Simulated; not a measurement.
## Ca on Ir(111): change of the work function

How does one ordered layer of Ca (fcc site) change the work function of Ir(111), and what dipole does each adsorbate carry?

Main program and level: unnamed code; plane-wave DFT, PBE, built-in PAW.

### Step 1. Set-up

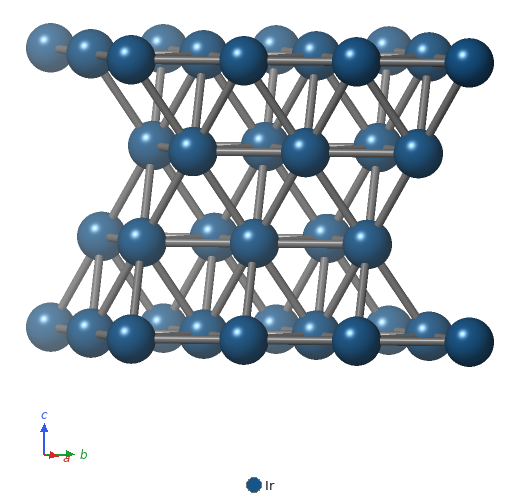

The starting structure, seen from the side, with the c axis up (iridium blue). 2×3×1 cells are drawn. Some periodic images of atoms are drawn too.

The cell holds 4 atoms: 4 Ir. Its edges and angles: a = 2.715 Å, b = 2.715 Å, c = 24.651 Å, α = 90.0°, β = 90.0°, γ = 60.0°. Vacuum lies along c.

### Step 2. The clean slab

The bare slab comes first, as the zero from which every change is counted. The two lowest layers are held at bulk places and the upper ones relax. The dipole correction removes the false field that a one-sided slab makes across the periodic vacuum, so each face gets a flat vacuum level of its own.

The input, input.yaml:

```yaml
crystal:
  lattice:
    - [2.7152900398, 0.0, 0.0]
    - [1.3576450199, 2.3515101531, 0.0]
    - [0.0, 0.0, 24.6510751011]
  atoms:
    - { symbol: Ir, position: [0.0, 0.0, 0.3650956383] }
    - { symbol: Ir, position: [0.3333333333, 0.3333333333, 0.4550318794] }
    - { symbol: Ir, position: [0.6666666667, 0.6666666667, 0.5449681206] }
    - { symbol: Ir, position: [0.0, 0.0, 0.6349043617] }
kpoints:
  mp_grid: { grid: [12, 12, 1] }
hamiltonian:
  xc: pbe
scf:
  occupations: { method: fermi_dirac, width: 0.1 }
  convergence: { dr2_threshold: 1.0e-08 }
efield:
  axis: 3
  dipole_correction: true
  ramp_position: 0.97
  ramp_width: 0.06
relax:
  f_tol: 0.02
  max_steps: 60
  constraints: [{ sites: [0, 1] }]
output:
  write_potential: true
  write_density: true
  volumetric_format: npy
```

The run is started by

```console
$ dft run input.yaml --threads 4 --pin off --max-ram 6144MiB --backend cpu --events-out ev --progress --plain --runs-dir out
```

Numbers of over 12 decimals in the logs are rounded to 6 here.

Log:

```text
Engine: dft, x86_64-unknown-linux-gnu
Pseudopotentials: kind: paw
Pseudopotential: Ir, paw, valence charge 17, recommended cutoff 420 eV (normal), Ir.paw
Functional definition: PBE
  parameter kappa = 0.804
  parameter beta = 0.066725
  exchange = pbe_x(kappa = kappa, mu = beta*pi^2/3)
  correlation = pbe_c(beta = beta)
Crystal: 4 atoms, lattice volume = 157.398 Å³
Basis set: ecut = 420 eV, 3101 PW (Γ), exchange–correlation on 40×40×360 points (8 copies of the dense FFT grid, shifted against one another)
Bands: 41, of which v1, the nominal top of the filled ones, is band 34 counted from 1 (33 counted from 0)
Symmetry: 6 space group operations
k-points: 19 of 144 (time reversal used)
Non-local potential: Ir, projectors of the file, l = 0: 3, l = 1: 2, l = 2: 2, l = 3: 1
PAW form: soft (Blöchl's): semilocal exchange-correlation on the pseudo side does not see the compensation charge
PAW one-centre angular grid: Ir, 590 points (default); XC on 64 Gauss nodes
Initial density: superposition of atomic densities (neutral atoms: chi_scale 0, normalization atom), corrected by the library's trained network
Initial wavefunctions: pseudopotential atomic-orbital guess
Functional: x = pbe(κ = 0.804, μ = 0.219515), c = pbe(β = 0.066725)
SCF iter   1: F=—  HF=-47739.534662 eV  |F-HF|=—  |Δ(HF+E_count)|=         —  Δρ=6.19e-3  dr2=3.30e-1  ethr=1.77e-3  p=0.000 e·Å  D=2.60e-13 V/Å  ΔV_dip=-0.00 eV  dr2_dipole=3.63e-7  V_vac-E_F(+/−)=5.19/5.19 eV  ⟨swp⟩=7.8  Hψ=3557  notcnv=0  defer=2
efield: sawtooth ramp at fractional position 0.9700 (set: `efield.ramp_position`, or a place that a band, a saddle search or an elastic batch's reference lends), width 0.0600; the density the first Hamiltonian is built on has a dipole p = 0.000 e·Å; the dipole correction subtracts the counter field D = 2.60e-13 V/Å, which shifts the + side's vacuum level by -0.00 eV against the − side's; the planar-averaged density in the ramp window peaks in size at 1.1e-5 e/Å³
preconditioner: auto → LDOS  [metal: Δε(μ)=0.097 eV  Ē_g=6.266 eV  σ=0.100 eV  W_gap=0.23  n_scr=18 (ndim 8)  ℏωp=17.8 eV  f_vac=0.579  D(μ)=3.93/eV (n_scr^D=16)  β→1.0]
SCF iter   2: F=—  HF=-47739.532900 eV  |F-HF|=—  |Δ(HF+E_count)|=   1.76e-3  Δρ=2.42e-3  dr2=2.91e-2  ethr=4.85e-4  p=-0.000 e·Å  D=-4.09e-5 V/Å  ΔV_dip=0.00 eV  dr2_dipole=6.09e-7  V_vac-E_F(+/−)=5.47/5.47 eV  ⟨swp⟩=1.8  Hψ=981  notcnv=0  defer=3
SCF iter   3: F=—  HF=-47739.530408 eV  |F-HF|=—  |Δ(HF+E_count)|=   2.49e-3  Δρ=5.42e-4  dr2=4.60e-4  ethr=4.28e-5  p=-0.000 e·Å  D=-3.22e-6 V/Å  ΔV_dip=0.00 eV  dr2_dipole=1.63e-8  V_vac-E_F(+/−)=5.48/5.48 eV  ⟨swp⟩=1.8  Hψ=1050  notcnv=0  defer=3
SCF iter   4: F=—  HF=-47739.530405 eV  |F-HF|=—  |Δ(HF+E_count)|=   3.47e-6  Δρ=1.07e-4  dr2=1.71e-5  ethr=6.77e-7  p=-0.000 e·Å  D=-2.53e-6 V/Å  ΔV_dip=0.00 eV  dr2_dipole=6.07e-10  V_vac-E_F(+/−)=5.49/5.48 eV  ⟨swp⟩=2.5  Hψ=1492  notcnv=0  defer=3
SCF iter   5: F=—  HF=-47739.530409 eV  |F-HF|=—  |Δ(HF+E_count)|=   4.46e-6  Δρ=3.97e-5  dr2=2.39e-6  ethr=2.51e-8  p=-0.000 e·Å  D=-6.56e-7 V/Å  ΔV_dip=0.00 eV  dr2_dipole=1.79e-10  V_vac-E_F(+/−)=5.49/5.49 eV  ⟨swp⟩=3.4  Hψ=1846  notcnv=0  defer=3
SCF iter   6: F=—  HF=-47739.530404 eV  |F-HF|=—  |Δ(HF+E_count)|=   5.11e-6  Δρ=1.68e-5  dr2=6.20e-7  ethr=3.51e-9  p=-0.000 e·Å  D=-9.97e-7 V/Å  ΔV_dip=0.00 eV  dr2_dipole=7.97e-11  V_vac-E_F(+/−)=5.49/5.49 eV  ⟨swp⟩=2.4  Hψ=1294  notcnv=0  defer=3
SCF iter   7: F=—  HF=-47739.530405 eV  |F-HF|=—  |Δ(HF+E_count)|=   3.14e-7  Δρ=3.99e-6  dr2=5.24e-8  ethr=9.12e-10  p=-0.000 e·Å  D=-2.22e-7 V/Å  ΔV_dip=0.00 eV  dr2_dipole=1.25e-12  V_vac-E_F(+/−)=5.49/5.49 eV  ⟨swp⟩=2.8  Hψ=1527  notcnv=0  defer=3
SCF iter   8: F=-47739.530405 eV  HF=-47739.530405 eV  |F-HF|=7.64e-9  |Δ(HF+E_count)|=   1.78e-8  Δρ=1.09e-6  dr2=3.19e-9  ethr=1.47e-11  p=-0.000 e·Å  D=-3.81e-8 V/Å  ΔV_dip=0.00 eV  dr2_dipole=9.23e-15  V_vac-E_F(+/−)=5.49/5.49 eV  ⟨swp⟩=11.1  Hψ=5991  notcnv=0
SCF 1 converged in 8 iterations: F = -47739.530405 eV  dr2 = 3.19e-9
  greatest PAW one-centre occupation: 1.000 electrons in one spin orbital (limit 2), on the Ir atom at site 1 (counted from 0), in its partial waves of l = 0
relax step   1: F+E_penalty+E_count = -47739.53040454 eV  Δ(F+E_penalty+E_count) = +0.000e0 eV  max|allowed force component| = 1.352e-1 eV/Å  Δτ_max = 0.0000 Å  (8 SCF iters, accepted)
Initial density: handed on by an earlier stage of this run
Initial wavefunctions: those handed on with the density
iter 1 solved again at ethr=1.27e-4 eV; its pass at ethr=3.10e-3 eV (dr2=8.61e-2 eV) is discarded
SCF iter   1: F=—  HF=-47739.531029 eV  |F-HF|=—  |Δ(HF+E_count)|=         —  Δρ=2.46e-3  dr2=7.87e-2  ethr=1.27e-4  p=-0.000 e·Å  D=-3.37e-7 V/Å  ΔV_dip=0.00 eV  dr2_dipole=3.17e-2  V_vac-E_F(+/−)=5.48/5.48 eV  ⟨swp⟩=1.9  Hψ=2300  notcnv=0  defer=5
efield: sawtooth ramp at fractional position 0.9700 (set: `efield.ramp_position`, or a place that a band, a saddle search or an elastic batch's reference lends), width 0.0600; the density the first Hamiltonian is built on has a dipole p = -0.000 e·Å; the dipole correction subtracts the counter field D = -3.37e-7 V/Å, which shifts the + side's vacuum level by +0.00 eV against the − side's; the planar-averaged density in the ramp window peaks in size at 2.8e-6 e/Å³
preconditioner: auto → LDOS  [metal: Δε(μ)=0.080 eV  Ē_g=6.312 eV  σ=0.100 eV  W_gap=0.19  n_scr=18 (ndim 8)  ℏωp=17.8 eV  f_vac=0.582  D(μ)=3.84/eV (n_scr^D=16)  β→1.0]
SCF iter   2: F=—  HF=-47739.530294 eV  |F-HF|=—  |Δ(HF+E_count)|=   7.34e-4  Δρ=1.06e-3  dr2=4.86e-3  ethr=1.16e-4  p=0.002 e·Å  D=2.34e-3 V/Å  ΔV_dip=-0.06 eV  dr2_dipole=1.15e-3  V_vac-E_F(+/−)=5.44/5.50 eV  ⟨swp⟩=2.0  Hψ=965  notcnv=0  defer=5
SCF iter   3: F=—  HF=-47739.529493 eV  |F-HF|=—  |Δ(HF+E_count)|=   8.01e-4  Δρ=4.91e-4  dr2=1.58e-3  ethr=7.15e-6  p=0.000 e·Å  D=5.10e-4 V/Å  ΔV_dip=-0.01 eV  dr2_dipole=1.15e-5  V_vac-E_F(+/−)=5.48/5.49 eV  ⟨swp⟩=3.0  Hψ=1497  notcnv=0  defer=5
SCF iter   4: F=—  HF=-47739.529185 eV  |F-HF|=—  |Δ(HF+E_count)|=   3.08e-4  Δρ=7.80e-5  dr2=1.08e-5  ethr=2.32e-6  p=0.001 e·Å  D=9.35e-4 V/Å  ΔV_dip=-0.02 eV  dr2_dipole=1.05e-6  V_vac-E_F(+/−)=5.47/5.49 eV  ⟨swp⟩=2.2  Hψ=1153  notcnv=0  defer=5
SCF iter   5: F=—  HF=-47739.529181 eV  |F-HF|=—  |Δ(HF+E_count)|=   4.36e-6  Δρ=3.71e-5  dr2=3.99e-6  ethr=1.59e-8  p=0.001 e·Å  D=8.37e-4 V/Å  ΔV_dip=-0.02 eV  dr2_dipole=1.42e-8  V_vac-E_F(+/−)=5.47/5.50 eV  ⟨swp⟩=2.9  Hψ=1583  notcnv=0  defer=5
SCF iter   6: F=—  HF=-47739.529168 eV  |F-HF|=—  |Δ(HF+E_count)|=   1.25e-5  Δρ=9.87e-6  dr2=2.11e-7  ethr=5.87e-9  p=0.001 e·Å  D=7.52e-4 V/Å  ΔV_dip=-0.02 eV  dr2_dipole=5.91e-9  V_vac-E_F(+/−)=5.48/5.49 eV  ⟨swp⟩=2.2  Hψ=1200  notcnv=0  defer=5
SCF iter   7: F=—  HF=-47739.529168 eV  |F-HF|=—  |Δ(HF+E_count)|=   2.29e-7  Δρ=4.00e-6  dr2=3.19e-8  ethr=3.11e-10  p=0.001 e·Å  D=7.22e-4 V/Å  ΔV_dip=-0.02 eV  dr2_dipole=6.67e-9  V_vac-E_F(+/−)=5.48/5.49 eV  ⟨swp⟩=3.1  Hψ=1431  notcnv=0  defer=5
SCF iter   8: F=-47739.529169 eV  HF=-47739.529169 eV  |F-HF|=8.46e-9  |Δ(HF+E_count)|=   8.40e-8  Δρ=1.08e-6  dr2=2.72e-9  ethr=1.47e-11  p=0.001 e·Å  D=7.05e-4 V/Å  ΔV_dip=-0.02 eV  dr2_dipole=3.09e-10  V_vac-E_F(+/−)=5.48/5.49 eV  ⟨swp⟩=11.2  Hψ=5985  notcnv=0
SCF 2 converged in 8 iterations: F = -47739.529169 eV  dr2 = 2.72e-9
  greatest PAW one-centre occupation: 1.000 electrons in one spin orbital (limit 2), on the Ir atom at site 2 (counted from 0), in its partial waves of l = 0
relax step   2: F+E_penalty+E_count = -47739.52916854 eV  Δ(F+E_penalty+E_count) = +1.236e-3 eV  max|allowed force component| = 2.063e-1 eV/Å  Δτ_max = 0.0402 Å  (8 SCF iters, rejected (line search))
SCF iter   1: F=—  HF=-47739.532182 eV  |F-HF|=—  |Δ(HF+E_count)|=         —  Δρ=1.53e-3  dr2=2.86e-2  ethr=4.36e-4  p=0.001 e·Å  D=7.05e-4 V/Å  ΔV_dip=-0.02 eV  dr2_dipole=1.13e-2  V_vac-E_F(+/−)=5.48/5.50 eV  ⟨swp⟩=2.7  Hψ=1390  notcnv=0  defer=5
efield: sawtooth ramp at fractional position 0.9700 (set: `efield.ramp_position`, or a place that a band, a saddle search or an elastic batch's reference lends), width 0.0600; the density the first Hamiltonian is built on has a dipole p = 0.001 e·Å; the dipole correction subtracts the counter field D = 7.05e-4 V/Å, which shifts the + side's vacuum level by -0.02 eV against the − side's; the planar-averaged density in the ramp window peaks in size at 2.3e-6 e/Å³
preconditioner: auto → LDOS  [metal: Δε(μ)=0.082 eV  Ē_g=6.284 eV  σ=0.100 eV  W_gap=0.20  n_scr=18 (ndim 8)  ℏωp=17.8 eV  f_vac=0.581  D(μ)=3.88/eV (n_scr^D=16)  β→1.0]
SCF iter   2: F=—  HF=-47739.531729 eV  |F-HF|=—  |Δ(HF+E_count)|=   4.53e-4  Δρ=6.52e-4  dr2=1.43e-3  ethr=4.20e-5  p=-0.000 e·Å  D=-4.32e-4 V/Å  ΔV_dip=0.01 eV  dr2_dipole=2.25e-4  V_vac-E_F(+/−)=5.50/5.49 eV  ⟨swp⟩=2.1  Hψ=1154  notcnv=0  defer=5
SCF iter   3: F=—  HF=-47739.531483 eV  |F-HF|=—  |Δ(HF+E_count)|=   2.46e-4  Δρ=3.15e-4  dr2=6.21e-4  ethr=2.10e-6  p=0.000 e·Å  D=4.60e-4 V/Å  ΔV_dip=-0.01 eV  dr2_dipole=3.41e-6  V_vac-E_F(+/−)=5.48/5.49 eV  ⟨swp⟩=2.9  Hψ=1511  notcnv=0  defer=5
SCF iter   4: F=—  HF=-47739.531357 eV  |F-HF|=—  |Δ(HF+E_count)|=   1.26e-4  Δρ=4.39e-5  dr2=3.31e-6  ethr=9.13e-7  p=0.000 e·Å  D=1.92e-4 V/Å  ΔV_dip=-0.00 eV  dr2_dipole=7.78e-8  V_vac-E_F(+/−)=5.49/5.49 eV  ⟨swp⟩=2.1  Hψ=1153  notcnv=0  defer=5
SCF iter   5: F=—  HF=-47739.531341 eV  |F-HF|=—  |Δ(HF+E_count)|=   1.61e-5  Δρ=2.02e-5  dr2=1.03e-6  ethr=4.87e-9  p=0.000 e·Å  D=2.40e-4 V/Å  ΔV_dip=-0.01 eV  dr2_dipole=6.17e-9  V_vac-E_F(+/−)=5.49/5.49 eV  ⟨swp⟩=3.1  Hψ=1636  notcnv=0  defer=5
SCF iter   6: F=—  HF=-47739.531341 eV  |F-HF|=—  |Δ(HF+E_count)|=   3.79e-7  Δρ=8.02e-6  dr2=1.31e-7  ethr=1.52e-9  p=0.000 e·Å  D=2.78e-4 V/Å  ΔV_dip=-0.01 eV  dr2_dipole=2.75e-9  V_vac-E_F(+/−)=5.49/5.49 eV  ⟨swp⟩=2.2  Hψ=1171  notcnv=0  defer=5
SCF iter   7: F=—  HF=-47739.531342 eV  |F-HF|=—  |Δ(HF+E_count)|=   1.54e-7  Δρ=2.33e-6  dr2=1.12e-8  ethr=1.92e-10  p=0.000 e·Å  D=2.91e-4 V/Å  ΔV_dip=-0.01 eV  dr2_dipole=3.51e-9  V_vac-E_F(+/−)=5.49/5.49 eV  ⟨swp⟩=2.3  Hψ=1199  notcnv=0  defer=5
SCF iter   8: F=-47739.531342 eV  HF=-47739.531342 eV  |F-HF|=4.80e-9  |Δ(HF+E_count)|=   3.00e-8  Δρ=5.88e-7  dr2=7.04e-10  ethr=1.47e-11  p=0.000 e·Å  D=2.99e-4 V/Å  ΔV_dip=-0.01 eV  dr2_dipole=3.52e-11  V_vac-E_F(+/−)=5.49/5.49 eV  ⟨swp⟩=10.5  Hψ=5642  notcnv=0
SCF 3 converged in 8 iterations: F = -47739.531342 eV  dr2 = 7.04e-10
relax step   3: F+E_penalty+E_count = -47739.53134163 eV  Δ(F+E_penalty+E_count) = -9.371e-4 eV  max|allowed force component| = 2.789e-3 eV/Å  Δτ_max = 0.0158 Å  (8 SCF iters, accepted)
NSCF: frozen V_eff on 19 k-points
the band table was solved once a step of the walk had ended and its energy, with any forces and stress, was formed, with the checks that follow a solve (3881 applications of the Hamiltonian). They found nothing against the state; the energy, forces and stress were not computed again (output.eigenvalues in the input reference)
WARN: The output density's exchange-correlation potential varies sharply where the density is thin. Do not read a vacuum level from v_tot or v_xc, or from such a field of the output density. On a cell that repeats whose density bears no net charge and no dipole along the vacuum's axis use v_es (v_loc + v_h of the components); under efield.dipole_correction with no amplitude use v_es + v_field, which holds any externa [...]
SCF converged after 8 iterations
Free energy (F): -47739.531342 eV
Harris-Foulkes:  -47739.531342 eV  (|F-HF|=4.80e-9)
Internal energy: -47739.398849 eV  (E = F + TS)
E sigma→0 (E₀):  -47739.465095 eV
Entropy (-TS):   -0.132493 eV (-33.123 meV/atom)
Fermi energy:    5.735751 eV
Dipole field:    D = 0.000308 V/Å  (p = 0.000268 e·Å, saw-weighted, corrected)
Work function:   Φ+ = 5.4864 eV   Φ− = 5.4940 eV
Levels:          The Fermi level and band energies are counted from a zero that moves with the ramp; work functions are not
--- Per-component energies (eV) ---
  E_band       = -1671.576540
  E_kinetic    = 2486.113091
  E_local      = -117421.112783  (includes V_loc(G=0)·N_el)
  E_nonlocal   = 291.629511
  E_hartree    = 57547.560044
  E_xc         = -1068.589999
  E_vxc        = -1195.849487  (∫ρ·V_xc dr)
  E_paw        = -36893.549535  (= ΣΔE_a)
  E_vpaw       = -927.471881  (= ΣTr[D̂ρ^β])
  E_aug_tail   = 0.000219  (compensation charges beyond the density's cutoff)
  E_efield     = 0.000000  (sawtooth field / dipole correction)
  E_vefield    = 0.000096  (∫n·V_field dr)
  E_ewald      = 47318.550604
  E_smearing   = -0.132493  (= −TS)
  E_closure    = -0.000000  (closes the sum)
  Σ components = -47739.531342   (vs F -47739.531342, Δ=0.00e0)
--- Forces (eV/Å), atoms counted from 1 ---
  atom   1  Ir     0.00000000    -0.00000000     0.12831676
  atom   2  Ir     0.00000000    -0.00000000    -0.13090787
  atom   3  Ir     0.00000000     0.00000000    -0.00020095
  atom   4  Ir     0.00000000     0.00000000     0.00278891
  max |Σ_I F_I| component: 3.15e-6 eV/Å
--- Band table (eV; the first three rows and the last of 19) ---
  k-point 0: bands = [... 30 lower, 2.8245, 4.5654, 4.5654, 4.9154, 4.9154, 5.0203, 5.8533, 5.8533, ... 3 higher]
  k-point 1: bands = [... 30 lower, 3.0292, 4.3234, 4.3914, 4.3950, 4.8764, 4.9658, 5.3069, 5.8533, ... 3 higher]
  k-point 2: bands = [... 30 lower, 3.6025, 3.6292, 3.8672, 4.2957, 4.5009, 4.9807, 5.8191, 5.8473, ... 3 higher]
  k-point 18: bands = [... 30 lower, 4.4076, 4.4245, 5.5716, 6.0441, 6.1830, 6.1849, 11.3203, 11.4245, ... 3 higher]
--- Relaxed structure (3 steps of the walk, 2 accepted, 0 SCFs on fresh bases) ---
  F+E_penalty+E_count = -47739.53134163 eV   max|allowed force component| = 2.789e-3 eV/Å
  atoms:
    - { symbol: Ir, position: [0.0, 0.0, 0.365096] }
    - { symbol: Ir, position: [0.333333, 0.333333, 0.4550318794] }
    - { symbol: Ir, position: [0.666667, 0.666667, 0.544863] }
    - { symbol: Ir, position: [-7.456009803012658e-19, 0, 0.634264] }
```

The job ended after 4.6 s (4 threads of Intel Xeon 6975P-C (Granite Rapids), shared host; peak memory 0.55 GiB).

Step by step:

```
step  energy less that of the first step (eV)  largest force component (eV/Å)
   1                                   0.0000                          0.1352
   2                                   0.0012                          0.2063
   3                                  -0.0009                          0.0028
```

Relaxation step 2 was tried and not accepted.

The run keeps the 6 symmetry operations that it works with, so distortions that break them were not tested.

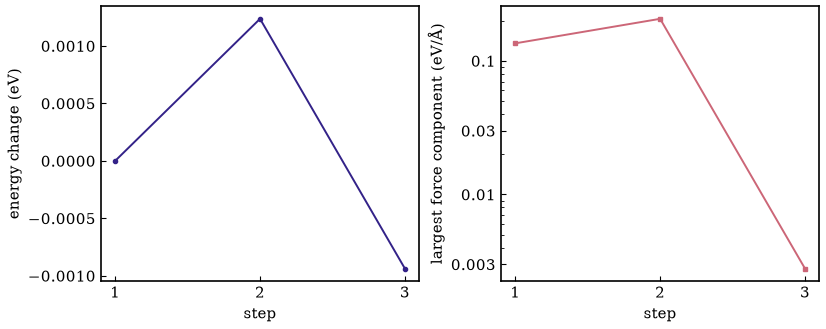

Energy and largest force along the relaxation.

The atoms that moved most (Å):

```
atom     dx     dy      dz  length
 Ir4  0.000  0.000  -0.016   0.016
```

The relaxed structure:

```xyz
4
Lattice="2.7153 0.0000 0.0000 1.3576 2.3515 0.0000 0.0000 0.0000 24.6511" Properties=species:S:1:pos:R:3
Ir    0.0000    0.0000    9.0000
Ir    1.3576    0.7838   11.2170
Ir    2.7153    1.5677   13.4315
Ir    0.0000    0.0000   15.6353
```

This step gave:

| Quantity | Value |
| --- | --- |
| energy at zero smearing | -47739.4651 eV |
| work function, upper face | 5.486 eV |
| dipole along the normal | 2.68e-4 e·Å |

Running mean over 2.217 Å of the planar mean; the ramp of the sawtooth is left out. Electron's electrostatic potential energy less the Fermi level against z:

```
z (Å)  electron's electrostatic potential energy less the Fermi level (eV)
    4                                                                 5.49
    5                                                                 5.49
    6                                                                 5.42
    7                                                                 4.28
    8                                                                -5.49
    9                                                                -12.7
   10                                                                -13.3
   11                                                                -13.5
   12                                                                -13.6
   13                                                                -13.6
   14                                                                -13.6
   15                                                                -13.3
   16                                                                -11.7
   17                                                               -0.753
   18                                                                 5.04
   19                                                                 5.46
   20                                                                 5.48
   21                                                                 5.49
```

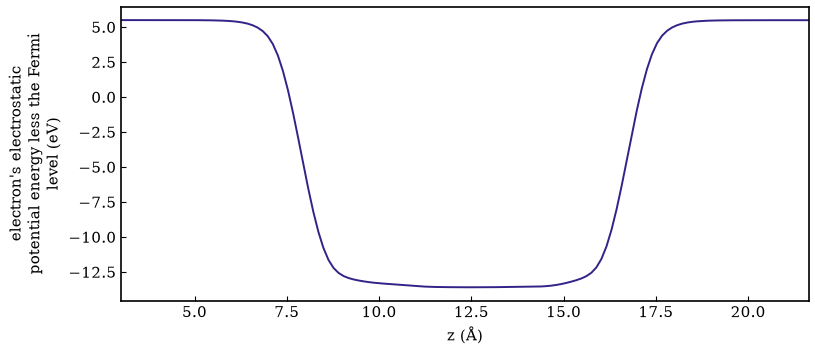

Electron's electrostatic potential energy less the Fermi level against z.

The relaxation took 3 steps and lowered the energy by 9.4e-4 eV; the largest force on the free atoms ends at 0.0028 eV/Å.

The work function of the upper face is 5.49 eV.

(Part 1 of 2 ends here.)

[Logs are printed without paths, hosts, clocks, repeated set-up lines and the standing remarks that a program may print on its own settings, such as how far it seeks lower states.]

[Hosts, paths, dates, database ids (printed as entryN), source tags and the programs' standing remarks are cut or masked in the printed files.]

[Maps of the electrostatic potential energy from the program leave out the sawtooth potential of an applied field or a dipole correction, so their vacuum need not be flat; planar profiles and work functions include it.]
